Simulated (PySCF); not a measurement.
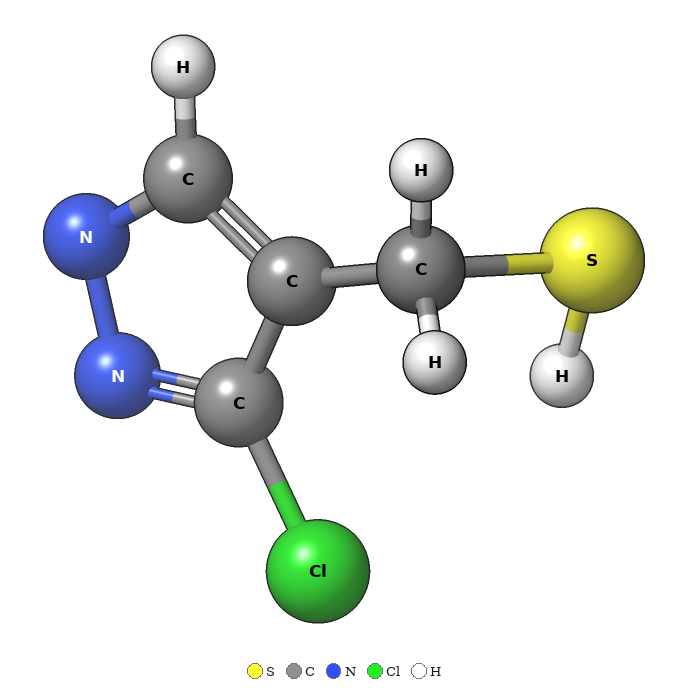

The species has charge −1 and is a spin singlet. The geometry was computed by an optimisation with GFN2-xTB. No frequency run is at hand to confirm it as a minimum. Level of theory: ωB97X-D/def2-SVPD, gas phase (PySCF 2.14.0).

Predict the main results.

The species is C₄H₄ClN₂S⁻ (`SCc1c[n-]nc1Cl`).
- HOMO energy (Kohn–Sham orbital): −3.67 eV
- mean static polarisability: 103.7 bohr³

The TDDFT wB97X-D/def2-SVPD run behind this (12 atoms in its input) took 74 s of wall time on one thread of Arm Neoverse N1, with a peak memory of 0.86 GiB. The host was shared, so the time is rough.
